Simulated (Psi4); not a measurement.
# Si2H4 (SMILES [SiH][SiH3]) at UHF/cc-pVDZ (density fitting with cc-pvdz-jkfit, sweep point 2)

Aim: the vertical ionisation energy of Si2H4 at UHF/cc-pVDZ (density fitting with cc-pvdz-jkfit, sweep point 2), from 2 runs. 

The results are computed with Psi4 1.11.

2 further runs of the same task are left out: 2 set aside as unsound or not needed.

## (1) The system as given

Si2H4 has 6 atoms, charge 0, and is taken as a triplet. As SMILES, `[SiH][SiH3]`. Geometry: relaxed at GFN2-xTB.

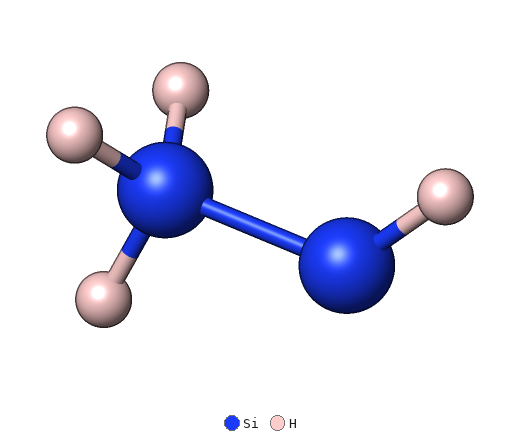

The structure, seen from a chosen angle (silicon blue, hydrogen pink).

## (2) The energy at UHF/cc-pVDZ (density fitting with cc-pvdz-jkfit, sweep point 2)

input.in

```
memory 1600 MB

molecule geom {
  0 3
  Si     0.322720    -1.575880     0.287350
  Si    -0.300130     0.523270    -0.245660
  H      1.427930    -2.017820     1.155760
  H     -1.456530     0.376070    -1.136010
  H      0.714920     1.325330    -0.951090
  H     -0.708920     1.369020     0.889660
  units angstrom
  symmetry c1
}

set {
  basis cc-pVDZ
  reference uhf
  puream true
  scf_type df
  df_basis_scf cc-pvdz-jkfit
  maxiter 150
}

E, wfn = energy('hf', return_wfn=True)
```

The run is started by

```sh
$ psi4 -i input.in -o input.out -n 1
```

input.out:

```text
Psi4 1.11 release

   => Loading Basis Set <=

    Name: CC-PVDZ
    Role: ORBITAL
    Keyword: BASIS

         ---------------------------------------------------------
                                   SCF
                              UHF Reference
                        1 Threads,   1525 MiB Core
         ---------------------------------------------------------

  ==> Geometry <==

    Molecular point group: c1
    Full point group: C1

    Geometry (in Angstrom), charge = 0, multiplicity = 3:

       Center              X                  Y                   Z               Mass
    ------------   -----------------  -----------------  -----------------  -----------------
         SI           0.312563788134    -1.102630295746     0.268606163235    27.976926534650
         SI          -0.310286211866     0.996519704254    -0.264403836765    27.976926534650
         H            1.417773788134    -1.544570295746     1.137016163235     1.007825032230
         H           -1.466686211866     0.849319704254    -1.154753836765     1.007825032230
         H            0.704763788134     1.798579704254    -0.969833836765     1.007825032230
         H           -0.719076211866     1.842269704254     0.870916163235     1.007825032230

  Running in c1 symmetry.

  Rotational constants: A =      2.46890  B =      0.19492  C =      0.19188 [cm^-1]
  Rotational constants: A =  74015.64841  B =   5843.43715  C =   5752.44687 [MHz]
  Nuclear repulsion =   76.540044270488778

  Charge       = 0
  Multiplicity = 3
  Electrons    = 32
  Nalpha       = 17
  Nbeta        = 15

  ==> Algorithm <==

  SCF Algorithm Type is DF.
  DIIS enabled.
  MOM disabled.
  Fractional occupation disabled.
  Guess Type is SAD.
  Energy threshold   = 1.00e-06
  Density threshold  = 1.00e-06
  Integral threshold = 1.00e-12

  ==> Primary Basis <==

  Basis Set: CC-PVDZ
    Blend: CC-PVDZ
    Number of shells: 28
    Number of basis functions: 56
    Number of Cartesian functions: 58
    Spherical Harmonics?: true
    Max angular momentum: 2

   => Loading Basis Set <=

    Name: CC-PVDZ-JKFIT
    Role: JKFIT
    Keyword: DF_BASIS_SCF

  ==> Integral Setup <==

  DFHelper Memory: AOs need 0.009 GiB; user supplied 1.118 GiB.
  SCF_SUBTYPE=INCORE selected. In-core MEM_DF algorithm will be used.
  Using in-core AOs.

  ==> MemDFJK: Density-Fitted J/K Matrices <==

    J tasked:                   Yes
    K tasked:                   Yes
    wK tasked:                   No
    Memory [MiB]:              1144
    Algorithm:                 Core
    Schwarz Cutoff:           1E-12
    Mask sparsity (%):       0.0000
    Fitting Condition:        1E-10

   => Auxiliary Basis Set <=

  Basis Set: CC-PVDZ-JKFIT
    Blend: CC-PVDZ-JKFIT
    Number of shells: 108
    Number of basis functions: 316
    Number of Cartesian functions: 360
    Spherical Harmonics?: true
    Max angular momentum: 3

  Minimum eigenvalue in the overlap matrix is 8.2208589164E-03.
  Reciprocal condition number of the overlap matrix is 2.0164317298E-03.
    Using symmetric orthogonalization.

  ==> Pre-Iterations <==

  SCF Guess: Superposition of Atomic Densities via on-the-fly atomic UHF (no occupation information).

   -------------------------
    Irrep   Nso     Nmo
   -------------------------
     A         56      56
   -------------------------
    Total      56      56
   -------------------------

  ==> Iterations <==

                           Total Energy        Delta E     RMS |[F,P]|

   @DF-UHF iter SAD:  -579.47839257951375   -5.79478e+02   0.00000e+00
   @DF-UHF iter   1:  -580.07045060902749   -5.92058e-01   2.73428e-03 DIIS/ADIIS
   @DF-UHF iter   2:  -580.10809810518754   -3.76475e-02   1.01560e-03 DIIS/ADIIS
   @DF-UHF iter   3:  -580.11411095896506   -6.01285e-03   3.28585e-04 DIIS/ADIIS
   @DF-UHF iter   4:  -580.11487887228122   -7.67913e-04   9.76660e-05 DIIS
   @DF-UHF iter   5:  -580.11495420591336   -7.53336e-05   3.64522e-05 DIIS
   @DF-UHF iter   6:  -580.11496623195035   -1.20260e-05   1.21793e-05 DIIS
   @DF-UHF iter   7:  -580.11496751082916   -1.27888e-06   4.63588e-06 DIIS
   @DF-UHF iter   8:  -580.11496770568169   -1.94853e-07   1.66110e-06 DIIS
   @DF-UHF iter   9:  -580.11496773217880   -2.64971e-08   5.00197e-07 DIIS
  Energy and wave function converged.

  ==> Post-Iterations <==

   @Spin Contamination Metric:   1.288097483E-02
   @S^2 Expected:                2.000000000E+00
   @S^2 Observed:                2.012880975E+00
   @S   Expected:                1.000000000E+00
   @S   Observed:                1.000000000E+00

    Orbital Energies [Eh]
    ---------------------

    Alpha Occupied:

       1A    -68.788874     2A    -68.784302     3A     -6.143442
       4A     -6.136238     5A     -4.253854     6A     -4.251730
       7A     -4.243352     8A     -4.242355     9A     -4.241766
      10A     -4.241448    11A     -0.774588    12A     -0.671668
      13A     -0.501571    14A     -0.492390    15A     -0.459668
      16A     -0.356376    17A     -0.308312

    Alpha Virtual:

      18A      0.127681    19A      0.145268    20A      0.168409
      21A      0.192665    22A      0.215755    23A      0.343593
      24A      0.364435    25A      0.401407    26A      0.402115
      27A      0.421315    28A      0.444236    29A      0.452881
      30A      0.463989    31A      0.483383    32A      0.501733
      33A      0.580328    34A      0.618836    35A      0.630397
      36A      0.655843    37A      0.685835    38A      0.698498
      39A      0.718269    40A      0.839686    41A      1.044230
      42A      1.118269    43A      1.155993    44A      1.164612
      45A      1.486807    46A      1.605620    47A      1.614523
      48A      1.694267    49A      1.733025    50A      1.812223
      51A      1.898201    52A      1.924489    53A      2.161463
      54A      2.202576    55A      2.258855    56A      2.297252

    Beta Occupied:

       1A    -68.784220     2A    -68.778306     3A     -6.136039
       4A     -6.128080     5A     -4.241958     6A     -4.241883
       7A     -4.241571     8A     -4.236384     9A     -4.228440
      10A     -4.226029    11A     -0.739845    12A     -0.597227
      13A     -0.491961    14A     -0.477468    15A     -0.434834

    Beta Virtual:

      16A      0.031667    17A      0.056617    18A      0.154700
      19A      0.178312    20A      0.199241    21A      0.205541
      22A      0.242485    23A      0.366461    24A      0.390982
      25A      0.411259    26A      0.417427    27A      0.458263
      28A      0.481852    29A      0.512198    30A      0.540056
      31A      0.545240    32A      0.581510    33A      0.622974
      34A      0.631567    35A      0.653729    36A      0.671811
      37A      0.704822    38A      0.716727    39A      0.765544
      40A      0.862015    41A      1.068375    42A      1.131331
      43A      1.163843    44A      1.169246    45A      1.489735
      46A      1.610122    47A      1.620333    48A      1.706726
      49A      1.741526    50A      1.815227    51A      1.901574
      52A      1.928241    53A      2.164428    54A      2.209657
      55A      2.263109    56A      2.299385

    Final Occupation by Irrep:
              A
    DOCC [    15 ]
    SOCC [     2 ]
    NA   [    17 ]
    NB   [    15 ]

  @DF-UHF Final Energy:  -580.11496773217880

   => Energetics <=

    Nuclear Repulsion Energy =             76.5400442704887780
    One-Electron Energy =                -956.4339216655625933
    Two-Electron Energy =                 299.7789096628950460
    Total Energy =                       -580.1149677321786839

  UHF NO Occupations:
  HONO-2 :   15  A 1.9943353
  HONO-1 :   16  A 1.0000000
  HONO-0 :   17  A 1.0000000
  LUNO+0 :   18  A 0.0056647
  LUNO+1 :   19  A 0.0003784
  LUNO+2 :   20  A 0.0002419
  LUNO+3 :   21  A 0.0001518

Computation Completed

Properties will be evaluated at   0.000000,   0.000000,   0.000000 [a0]

Properties computed using the SCF density matrix

 Multipole Moments:

 ------------------------------------------------------------------------------------
     Multipole            Electronic (a.u.)      Nuclear  (a.u.)        Total (a.u.)
 ------------------------------------------------------------------------------------

 L = 1.  Multiply by 2.5417464519 to convert [e a0] to [Debye]
 Dipole X            :          0.0832041           -0.0592217            0.0239823
 Dipole Y            :         -2.8125341            2.7590956           -0.0534385
 Dipole Z            :          0.1285125           -0.1092692            0.0192433
 Magnitude           :                                                    0.0616533

 ------------------------------------------------------------------------------------

	total time  =          1 seconds =       0.02 minutes

    Psi4 run time: 0:00:00.54
```

Wall time 1.1 s (1 thread of AMD EPYC 9R45 (Zen 5), shared host); peak memory 0.25 GiB.

## (3) The doublet cation, same level

h4si2.in

```
memory 1600 mb

molecule {
  1 2
  Si     0.322720    -1.575880     0.287350
  Si    -0.300130     0.523270    -0.245660
  H      1.427930    -2.017820     1.155760
  H     -1.456530     0.376070    -1.136010
  H      0.714920     1.325330    -0.951090
  H     -0.708920     1.369020     0.889660
  symmetry c1
}

set reference uhf
set puream true
set scf_type df
set df_basis_scf cc-pvdz-jkfit
set maxiter 150

e_tot = energy('hf/cc-pVDZ')
```

The run is started by

```sh
$ psi4 -i h4si2.in -o h4si2.out -n 1
```

h4si2.out:

```text
Psi4 1.11 release

   => Loading Basis Set <=

    Name: CC-PVDZ
    Role: ORBITAL
    Keyword: BASIS

         ---------------------------------------------------------
                                   SCF
                              UHF Reference
                        1 Threads,   1525 MiB Core
         ---------------------------------------------------------

  ==> Geometry <==

    Molecular point group: c1
    Full point group: C1

    Geometry (in Angstrom), charge = 1, multiplicity = 2:

       Center              X                  Y                   Z               Mass
    ------------   -----------------  -----------------  -----------------  -----------------
         SI           0.312563788134    -1.102630295746     0.268606163235    27.976926534650
         SI          -0.310286211866     0.996519704254    -0.264403836765    27.976926534650
         H            1.417773788134    -1.544570295746     1.137016163235     1.007825032230
         H           -1.466686211866     0.849319704254    -1.154753836765     1.007825032230
         H            0.704763788134     1.798579704254    -0.969833836765     1.007825032230
         H           -0.719076211866     1.842269704254     0.870916163235     1.007825032230

  Running in c1 symmetry.

  Rotational constants: A =      2.46890  B =      0.19492  C =      0.19188 [cm^-1]
  Rotational constants: A =  74015.64841  B =   5843.43715  C =   5752.44687 [MHz]
  Nuclear repulsion =   76.540044270488778

  Charge       = 1
  Multiplicity = 2
  Electrons    = 31
  Nalpha       = 16
  Nbeta        = 15

  ==> Algorithm <==

  SCF Algorithm Type is DF.
  DIIS enabled.
  MOM disabled.
  Fractional occupation disabled.
  Guess Type is SAD.
  Energy threshold   = 1.00e-06
  Density threshold  = 1.00e-06
  Integral threshold = 1.00e-12

  ==> Primary Basis <==

  Basis Set: CC-PVDZ
    Blend: CC-PVDZ
    Number of shells: 28
    Number of basis functions: 56
    Number of Cartesian functions: 58
    Spherical Harmonics?: true
    Max angular momentum: 2

   => Loading Basis Set <=

    Name: CC-PVDZ-JKFIT
    Role: JKFIT
    Keyword: DF_BASIS_SCF

  ==> Integral Setup <==

  DFHelper Memory: AOs need 0.009 GiB; user supplied 1.118 GiB.
  SCF_SUBTYPE=INCORE selected. In-core MEM_DF algorithm will be used.
  Using in-core AOs.

  ==> MemDFJK: Density-Fitted J/K Matrices <==

    J tasked:                   Yes
    K tasked:                   Yes
    wK tasked:                   No
    Memory [MiB]:              1144
    Algorithm:                 Core
    Schwarz Cutoff:           1E-12
    Mask sparsity (%):       0.0000
    Fitting Condition:        1E-10

   => Auxiliary Basis Set <=

  Basis Set: CC-PVDZ-JKFIT
    Blend: CC-PVDZ-JKFIT
    Number of shells: 108
    Number of basis functions: 316
    Number of Cartesian functions: 360
    Spherical Harmonics?: true
    Max angular momentum: 3

  Minimum eigenvalue in the overlap matrix is 8.2208589164E-03.
  Reciprocal condition number of the overlap matrix is 2.0164317298E-03.
    Using symmetric orthogonalization.

  ==> Pre-Iterations <==

  SCF Guess: Superposition of Atomic Densities via on-the-fly atomic UHF (no occupation information).

   -------------------------
    Irrep   Nso     Nmo
   -------------------------
     A         56      56
   -------------------------
    Total      56      56
   -------------------------

  ==> Iterations <==

                           Total Energy        Delta E     RMS |[F,P]|

   @DF-UHF iter SAD:  -579.47839257951375   -5.79478e+02   0.00000e+00
   @DF-UHF iter   1:  -579.77514959300686   -2.96757e-01   3.59352e-03 ADIIS/DIIS
   @DF-UHF iter   2:  -579.82935350045500   -5.42039e-02   1.03258e-03 ADIIS/DIIS
   @DF-UHF iter   3:  -579.83546649550033   -6.11300e-03   3.61650e-04 ADIIS/DIIS
   @DF-UHF iter   4:  -579.83637338268329   -9.06887e-04   9.93698e-05 DIIS
   @DF-UHF iter   5:  -579.83645884133659   -8.54587e-05   3.15383e-05 DIIS
   @DF-UHF iter   6:  -579.83646867758046   -9.83624e-06   1.45634e-05 DIIS
   @DF-UHF iter   7:  -579.83647137570881   -2.69813e-06   4.57261e-06 DIIS
   @DF-UHF iter   8:  -579.83647163591218   -2.60203e-07   1.19954e-06 DIIS
   @DF-UHF iter   9:  -579.83647164985769   -1.39455e-08   4.06316e-07 DIIS
  Energy and wave function converged.

  ==> Post-Iterations <==

   @Spin Contamination Metric:   7.547430837E-03
   @S^2 Expected:                7.500000000E-01
   @S^2 Observed:                7.575474308E-01
   @S   Expected:                5.000000000E-01
   @S   Observed:                5.000000000E-01

    Orbital Energies [Eh]
    ---------------------

    Alpha Occupied:

       1A    -69.100273     2A    -68.981979     3A     -6.448542
       4A     -6.337039     5A     -4.557942     6A     -4.549924
       7A     -4.547025     8A     -4.444303     9A     -4.441705
      10A     -4.441650    11A     -0.994511    12A     -0.886201
      13A     -0.713409    14A     -0.675052    15A     -0.672216
      16A     -0.600370

    Alpha Virtual:

      17A     -0.249768    18A     -0.081135    19A     -0.053724
      20A     -0.014406    21A      0.006993    22A      0.032972
      23A      0.144164    24A      0.152354    25A      0.194508
      26A      0.194637    27A      0.225587    28A      0.238754
      29A      0.254085    30A      0.254425    31A      0.272919
      32A      0.281832    33A      0.367253    34A      0.431715
      35A      0.441789    36A      0.443130    37A      0.476270
      38A      0.494261    39A      0.505570    40A      0.630702
      41A      0.808931    42A      0.897400    43A      0.964567
      44A      0.970120    45A      1.302856    46A      1.408650
      47A      1.411379    48A      1.463795    49A      1.502353
      50A      1.625600    51A      1.711129    52A      1.730449
      53A      1.947322    54A      1.992495    55A      2.069498
      56A      2.107125

    Beta Occupied:

       1A    -69.094294     2A    -68.981351     3A     -6.439634
       4A     -6.336083     5A     -4.546388     6A     -4.543869
       7A     -4.533294     8A     -4.441592     9A     -4.441451
      10A     -4.441159    11A     -0.961501    12A     -0.854485
      13A     -0.690841    14A     -0.669101    15A     -0.664941

    Beta Virtual:

      16A     -0.228807    17A     -0.218008    18A     -0.067508
      19A     -0.020728    20A     -0.007374    21A      0.022095
      22A      0.041852    23A      0.156391    24A      0.162683
      25A      0.204427    26A      0.223071    27A      0.247575
      28A      0.268176    29A      0.277635    30A      0.289049
      31A      0.294528    32A      0.306620    33A      0.384725
      34A      0.434178    35A      0.445375    36A      0.460229
      37A      0.489529    38A      0.508158    39A      0.512349
      40A      0.641770    41A      0.828695    42A      0.906276
      43A      0.968295    44A      0.971914    45A      1.304495
      46A      1.414016    47A      1.415472    48A      1.469819
      49A      1.511540    50A      1.627316    51A      1.712910
      52A      1.732938    53A      1.953500    54A      1.995041
      55A      2.072030    56A      2.108180

    Final Occupation by Irrep:
              A
    DOCC [    15 ]
    SOCC [     1 ]
    NA   [    16 ]
    NB   [    15 ]

  @DF-UHF Final Energy:  -579.83647164985769

   => Energetics <=

    Nuclear Repulsion Energy =             76.5400442704887780
    One-Electron Energy =                -948.7209326579632034
    Two-Electron Energy =                 292.3444167376167115
    Total Energy =                       -579.8364716498576854

  UHF NO Occupations:
  HONO-2 :   14  A 1.9997849
  HONO-1 :   15  A 1.9966715
  HONO-0 :   16  A 1.0000000
  LUNO+0 :   17  A 0.0033285
  LUNO+1 :   18  A 0.0002151
  LUNO+2 :   19  A 0.0001534
  LUNO+3 :   20  A 0.0000586

Computation Completed

Properties will be evaluated at   0.000000,   0.000000,   0.000000 [a0]

Properties computed using the SCF density matrix

 Multipole Moments:

 ------------------------------------------------------------------------------------
     Multipole            Electronic (a.u.)      Nuclear  (a.u.)        Total (a.u.)
 ------------------------------------------------------------------------------------

 L = 1.  Multiply by 2.5417464519 to convert [e a0] to [Debye]
 Dipole X            :          0.5052512           -0.0592217            0.4460295
 Dipole Y            :         -3.8694164            2.7590956           -1.1103207
 Dipole Z            :          0.4808391           -0.1092692            0.3715699
 Magnitude           :                                                    1.2529240

 ------------------------------------------------------------------------------------

	total time  =          1 seconds =       0.02 minutes

    Psi4 run time: 0:00:00.55
```

It took 1.2 s on 1 thread of AMD EPYC 9R45 (Zen 5), shared host; peak memory 0.25 GiB.

## (4) Summary of results

Level: UHF/cc-pVDZ (density fitting with cc-pvdz-jkfit, sweep point 2).

| quantity | value |
| --- | --- |
| triplet Si2H4: total energy | -580.11497 Eh |
| triplet Si2H4: dipole moment | 0.16 D |
| triplet Si2H4: HOMO energy (highest over α and β) | -8.39 eV |
| triplet Si2H4: LUMO energy (lowest over α and β) | 0.86 eV |
| triplet Si2H4: ⟨S²⟩ | 2.013 |
| doublet cation: total energy | -579.83647 Eh |
| doublet cation: HOMO energy (highest over α and β) | -16.34 eV |
| doublet cation: LUMO energy (lowest over α and β) | -6.80 eV |
| doublet cation: ⟨S²⟩ | 0.758 |
| vertical ionisation energy (to the doublet cation) | 7.578 eV |

What this shows: The vertical ionisation energy comes to 7.58 eV (731 kJ/mol).
